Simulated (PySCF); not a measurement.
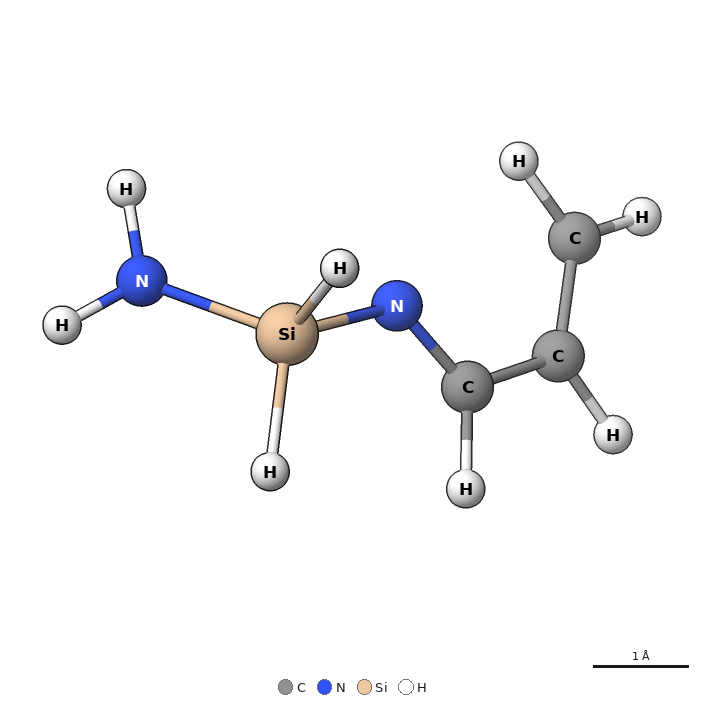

Every bond is drawn as one stick, whatever its order.

The computed structure is the end point of a PBE0-D3(BJ)/def2-SVP optimisation. No frequency run is at hand to confirm it as a minimum.

**What is the molecular formula?**

C3H8N2Si, 14 atoms: 3 carbon, 8 hydrogen, 2 nitrogen and 1 silicon.

**Name some functional groups or characteristic bonds that it holds.**

Among them: alkene, imine, Si–H bond, Si–N bond.

**What is its SMILES?**

C=C/C=N/[SiH2]N

More results for the same structure follow; atom numbers are the same in all pictures, views and colours differ.

Symmetry

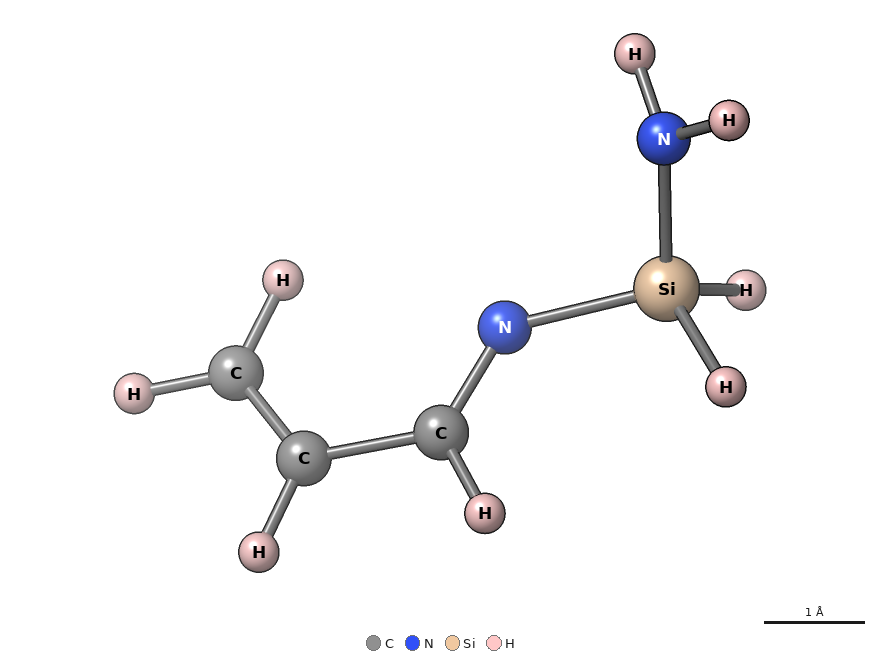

Depth is shown by fading: the farther an atom, the more it takes the colour of the background. No frequency run is at hand to confirm it as a minimum. Masses are those of the most abundant isotopes; constants are for the rigid equilibrium geometry.

**Classify the rotor and give the rotational constants (MHz).**

An asymmetric top (C1): A = 8438, B = 1230, C = 1145 MHz. Ray's parameter κ is −0.98, close to the prolate limit.

NMR shielding

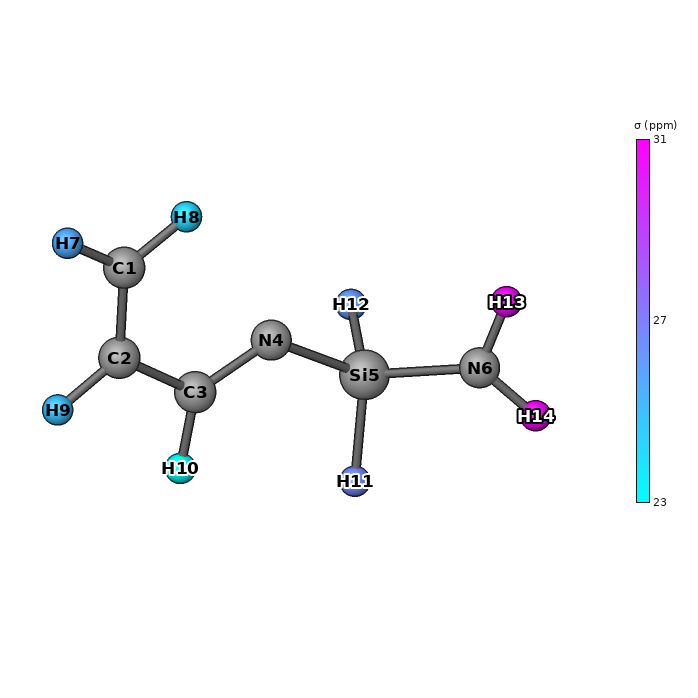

Atoms are coloured by their isotropic NMR shieldings (H only, the others grey). No frequency run is at hand to confirm it as a minimum. Method: GIAO ωB97X-D/pcSseg-1 NMR shielding, non-relativistic, gas phase (PySCF 2.14.0).

List the isotropic NMR shieldings of the H atoms.

```csv
atom,σ (ppm)
H7,25.62
H8,24.27
H9,24.96
H10,23.03
H11,26.64
H12,26.19
H13,30.68
H14,30.74
```

Dipole moment

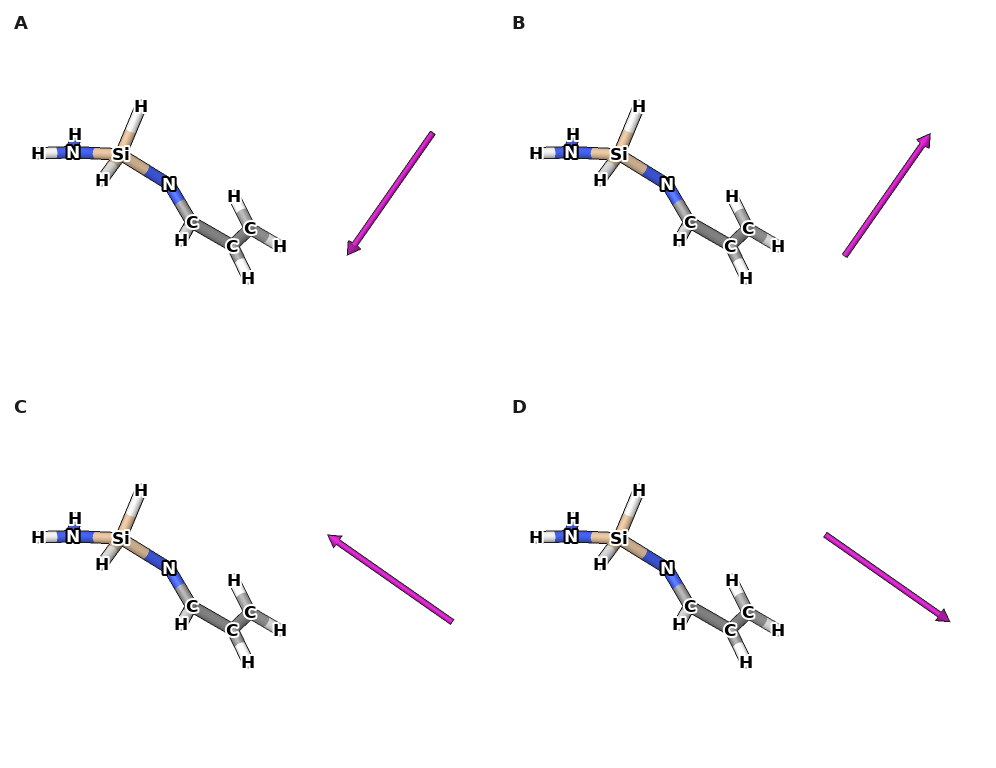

The same molecule four times, each with an arrow. No frequency run is at hand to confirm it as a minimum. Properties computed with ωB97X-D/pcSseg-1, gas phase (PySCF 2.14.0).

**Which arrow points along the dipole moment, from the negative to the positive end?**

A. The dipole moment is 0.61 D.

Core levels

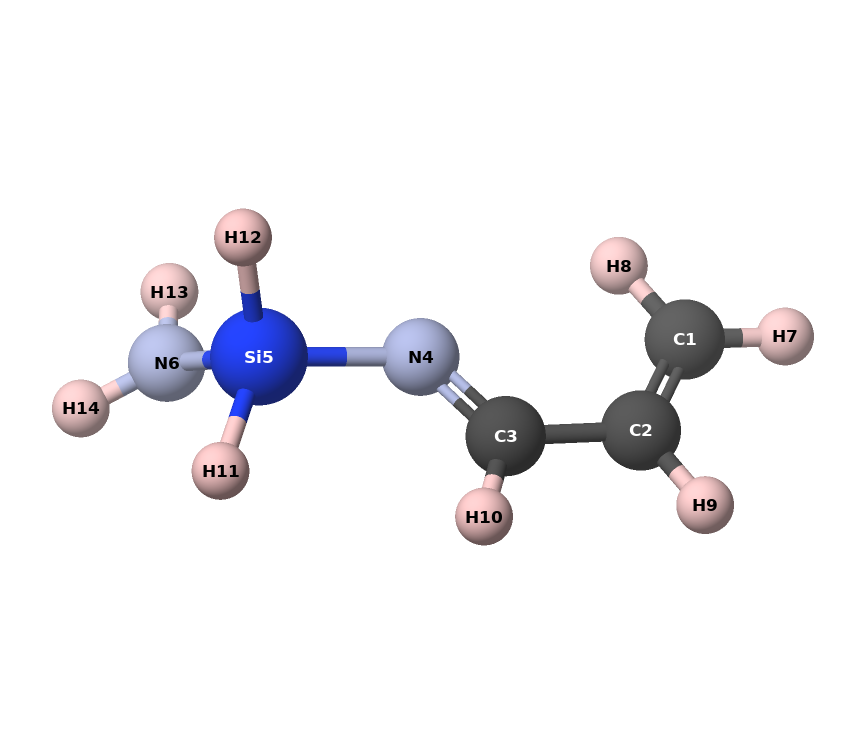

No frequency run is at hand to confirm it as a minimum. Level of theory: delta-SCF UKS PBE0, pcX-2 on the ionised atom, pcseg-1 elsewhere, spin-free X2C (PySCF 2.14.0).

Give the core-electron binding energies (to vacuum; p and d levels without spin–orbit splitting) of C1 1s, C2 1s, C3 1s, N4 1s, Si5 1s, Si5 2p, N6 1s.

```tsv
atom	level	binding energy (eV)
C1	1s	289.9
C2	1s	290.2
C3	1s	291.5
N4	1s	403.0
Si5	1s	1844.5
Si5	2p	106.6
N6	1s	403.9
```

Cost: 3 timed runs behind this (inputs of 14 atoms) needed 18 s to 1.7 min of wall time each, on one thread of Arm Neoverse V1. Of these: wB97X-D/pcSseg-1 NMR shielding, 18 s; PBE0-D3(BJ)/def2-SVP geometry optimisation, 1.7 min. The times give a sense of scale, and aren't a controlled comparison. The hosts were shared, so the times are rough.
